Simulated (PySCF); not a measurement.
# One shape, several levels: CH6F2Si2 (SMILES C[SiH](F)[SiH2]F)

Wanted: a comparison of 3 runs (CCSD(T)/ANO-RCC-MB, CCSD(T)/ANO-RCC-VDZ, CCSD(T)/ANO-RCC-VDZP) of CH6F2Si2. The job is set up through a Python script.

Program for the calculation: PySCF 2.14.0.

## (1) The molecule

CH6F2Si2 has 11 atoms, charge 0, and is taken as a singlet. As SMILES, `C[SiH](F)[SiH2]F`. The coordinates come from a PBE0-D4/def2-TZVP relaxation. This is one conformer, not always the lowest.

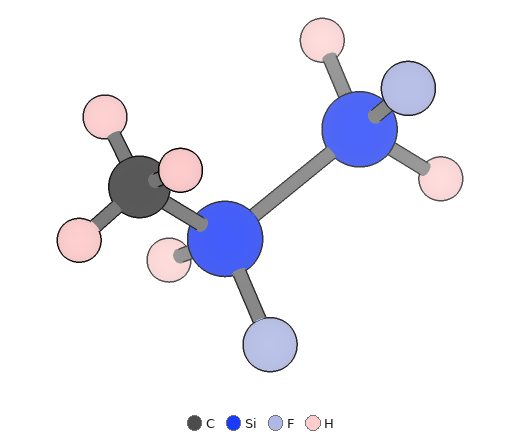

The structure, seen from a chosen angle (carbon dark grey, silicon blue, fluorine light blue, hydrogen pink).

## (2) A single-point energy at CCSD(T)/ANO-RCC-MB (sfX2C) (run 1)

File start.xyz:

```xyz
11
CH6F2Si2
C     -1.088300    -0.495600     1.270300
Si     0.522000    -0.569100     0.346700
F      1.718800    -0.174200     1.347000
Si     0.558300     0.888400    -1.499900
F     -0.005000     2.330700    -1.062900
H     -1.908600    -0.813100     0.620500
H     -1.298900     0.520000     1.612100
H     -1.065900    -1.157900     2.139000
H      0.795200    -1.952900    -0.133600
H      1.924500     1.080500    -2.052300
H     -0.327000     0.370200    -2.579000
```

File job.py:

```python
# C[SiH](F)[SiH2]F
from pyscf import gto, scf, cc

mol = gto.Mole()
mol.atom = 'start.xyz'
mol.basis = 'ano-rcc-mb'
mol.spin = 0
mol.max_memory = 1860
mol.verbose = 4
mol.charge = 0
mol.build()

mf = scf.RHF(mol)
mf = mf.x2c()
mf.conv_tol = 1e-10
mf.kernel()
if not mf.converged:
    mf = mf.newton().run(mf.mo_coeff, mf.mo_occ)

mycc = cc.CCSD(mf, frozen=13)
mycc.kernel()
e_t = mycc.ccsd_t()
etot = mycc.e_tot + e_t
print('Final energy', etot)
```

Started as:

```sh
$ OMP_NUM_THREADS=1 python job.py
```

Standard output:

```text
PySCF version 2.14.0

[... 67 lines left out ...]
converged SCF energy = -819.32539902136
[... 12 lines left out ...]
Init t2, MP2 energy = -819.465023750069  E_corr(MP2) -0.139624728708826
[... 11 lines left out ...]
CCSD converged
[... 2 lines left out ...]
Final energy -819.5117737403208
```

Wall time 7.5 s (1 thread of Arm Neoverse V1, shared host); peak memory 0.15 GiB.

## (3) The energy at CCSD(T)/ANO-RCC-VDZ (sfX2C) (run 2)

File input.xyz:

```xyz
11

C     -1.088300    -0.495600     1.270300
Si     0.522000    -0.569100     0.346700
F      1.718800    -0.174200     1.347000
Si     0.558300     0.888400    -1.499900
F     -0.005000     2.330700    -1.062900
H     -1.908600    -0.813100     0.620500
H     -1.298900     0.520000     1.612100
H     -1.065900    -1.157900     2.139000
H      0.795200    -1.952900    -0.133600
H      1.924500     1.080500    -2.052300
H     -0.327000     0.370200    -2.579000
```

File calc.py:

```python
from pyscf import gto, cc

molecule = gto.M(
    atom='input.xyz',
    max_memory=1860,
    basis='ano-rcc-vdz',
    verbose=3,
    charge=0,
)

mf = molecule.RHF()
mf = mf.x2c()
mf.conv_tol = 1e-10
mf.kernel()
if not mf.converged:
    mf = mf.newton().run(mf.mo_coeff, mf.mo_occ)

mycc = cc.CCSD(mf, frozen=13)
mycc.kernel()
e_t = mycc.ccsd_t()
e_final = mycc.e_tot + e_t
print(f'total energy: {e_final:.8f} hartree')
```

Started as:

```sh
$ OMP_NUM_THREADS=1 python calc.py
```

Standard output:

```text
converged SCF energy = -819.540250931517
E(CCSD) = -819.9984789724798  E_corr = -0.4582280409627549
CCSD(T) correction = -0.0107006252690651
total energy: -820.00917960 hartree
```

It took 15 s on 1 thread of Arm Neoverse V1, shared host; peak memory 0.22 GiB.

## (4) A single-point energy at CCSD(T)/ANO-RCC-VDZP (sfX2C) (run 3)

File run.py:

```python
from pyscf import gto, cc

system = gto.M(
    atom=[
    ('C', (-1.088300, -0.495600, 1.270300)),
    ('Si', (0.522000, -0.569100, 0.346700)),
    ('F', (1.718800, -0.174200, 1.347000)),
    ('Si', (0.558300, 0.888400, -1.499900)),
    ('F', (-0.005000, 2.330700, -1.062900)),
    ('H', (-1.908600, -0.813100, 0.620500)),
    ('H', (-1.298900, 0.520000, 1.612100)),
    ('H', (-1.065900, -1.157900, 2.139000)),
    ('H', (0.795200, -1.952900, -0.133600)),
    ('H', (1.924500, 1.080500, -2.052300)),
    ('H', (-0.327000, 0.370200, -2.579000)),
],
    charge=0,
    max_memory=1860,
    basis='ano-rcc-vdzp',
    verbose=3,
)

mf = system.RHF()
mf = mf.sfx2c1e()
mf.conv_tol = 1e-10
mf.kernel()
if not mf.converged:
    mf = mf.newton().run(mf.mo_coeff, mf.mo_occ)

mycc = cc.CCSD(mf, frozen=13)
mycc.kernel()
e_t = mycc.ccsd_t()
e_final = mycc.e_tot + e_t
print('E(%s) = %.9f' % ('CCSD(T)', e_final))
```

Started as:

```sh
$ OMP_NUM_THREADS=1 python run.py
```

Standard output:

```text
converged SCF energy = -819.737295742668
E(CCSD) = -820.5100923015109  E_corr = -0.7727965588433242
CCSD(T) correction = -0.0186617864786519
E(CCSD(T)) = -820.528754088
```

It took 2.3 min on 1 thread of Arm Neoverse V1, shared host; peak memory 0.82 GiB.

## (5) All runs side by side

```csv
run,level,energy (Eh),dipole moment (D) of the reference,HOMO energy (eV),LUMO energy (eV),wall time
1,CCSD(T)/ANO-RCC-MB (sfX2C),-819.511774,2.67,-11.84,4.50,7.5 s
2,CCSD(T)/ANO-RCC-VDZ (sfX2C),-820.009180,3.62,-11.53,1.93,15 s
3,CCSD(T)/ANO-RCC-VDZP (sfX2C),-820.528754,2.49,-11.19,2.04,2.3 min
```

## (6) Results

| quantity | value |
| --- | --- |
| run 3: total energy | -820.52875 Eh |
| run 3: dipole moment (Hartree–Fock density) | 2.49 D |
| run 3: HOMO energy (Hartree–Fock orbitals) | -11.19 eV |
| run 3: LUMO energy (Hartree–Fock orbitals) | 2.04 eV |
| run 3: HOMO–LUMO gap (Hartree–Fock orbitals) | 13.24 eV |
| run 3: correlation energy (13 core orbitals frozen) | -791.5 mEh |
| run 3: (T) correction | -18.66 mEh |
| run 3: T1 diagnostic | 0.012 |

In run 1 the basis is minimal, so the values are rough. All runs together took 2.7 min, the longest 2.3 min.
